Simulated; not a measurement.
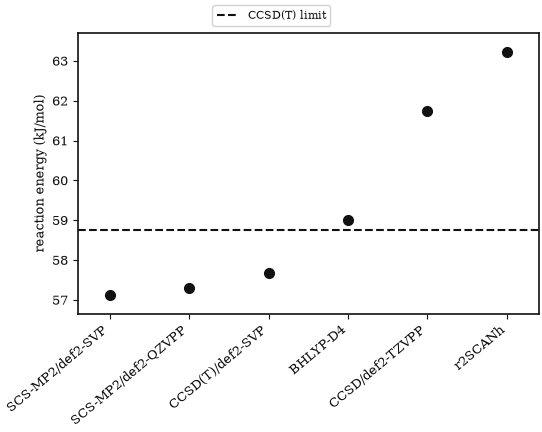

Electronic reaction energy of CH₅ClSi (C[SiH2]Cl) + SnH₂SClF ([F][SnH]([SH])[Cl]) → CH₄ClFSSn (C[S][SnH]([F])[Cl]) + SiH₃Cl ([SiH3]Cl) (SMILES in brackets) at several levels (functionals in def2-TZVPP unless a basis is named), isolated molecules at PBE0-D4 triple-zeta geometries, minima by their frequencies, no zero-point or thermal terms. The line is frozen-core CCSD(T) at the basis limit (MP2 extrapolated from triple and quadruple zeta, plus CCSD(T) less MP2 in a smaller set). No dispersion term is added to r2SCANh. The distance of SCS-MP2/def2-SVP, SCS-MP2/def2-QZVPP, CCSD(T)/def2-SVP and CCSD/def2-TZVPP to the limit includes basis error. Core potentials past Kr.

### Which level comes closest to the line (CCSD(T) limit), and which misses most?

Closest BHLYP-D4 (59.0 kJ/mol), against 58.7 kJ/mol; farthest r2SCANh (63.2 kJ/mol).

### Give the values.

| level | kJ/mol | less CCSD(T) limit |
| --- | --- | --- |
| SCS-MP2/def2-SVP | 57.1 | −1.6 |
| SCS-MP2/def2-QZVPP | 57.3 | −1.4 |
| CCSD(T)/def2-SVP | 57.7 | −1.1 |
| BHLYP-D4 | 59.0 | 0.3 |
| CCSD/def2-TZVPP | 61.7 | 3.0 |
| r2SCANh | 63.2 | 4.5 |
| CCSD(T) limit | 58.7 | 0.0 |

Known limits of this run: outer-core shells are correlated without core-valence functions, which makes the correlated values less sure; spin-orbit coupling is left out, and with Sn it can shift these values; one conformer of each flexible molecule.
